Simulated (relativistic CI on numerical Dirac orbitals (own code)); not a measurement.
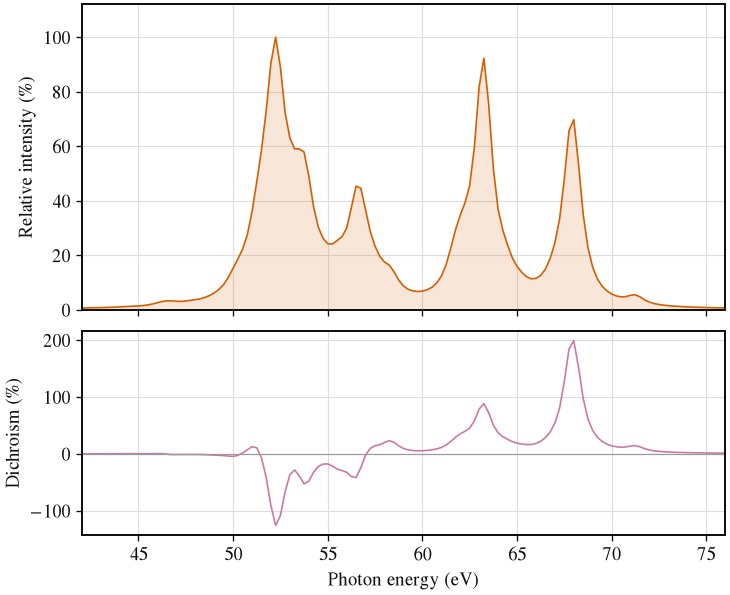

O₂,₃ X-ray absorption of Os VII (Os⁶⁺), [Xe] 4f¹⁴ 5d², in no crystal field (free ion). Multiplet model: relativistic Dirac–Coulomb–Breit theory, one configuration a step, Slater integrals scaled by 0.8, 300 K, Voigt broadening (Lorentzian 1 eV, Gaussian 0.3 eV full widths), computed with a radial Dirac CI code. Dichroism is for the ground state at zero temperature, magnetised by an exchange field of 10 meV on Sz.

### What does the spectrum show?

The main maxima lie at 52.2 eV (100), 56.6 eV (45), 63.2 eV (92) and 67.9 eV (70), heights in % of the largest; the centroid is at 58.7 eV. The ground state has S = 0.92. The circular dichroism (Δm = −1 less Δm = +1) is largest at 68.0 eV, 199 % of the isotropic maximum. The magnetised ground state has ⟨Lz⟩ = 2.58 and ⟨Sz⟩ = −0.58.

Limits of the model: free-ion energies, so absolute edge positions are off by a few eV from solids; core and valence shell share one n, so the strongest features autoionise and are far broader and can lie several eV off in experiment.
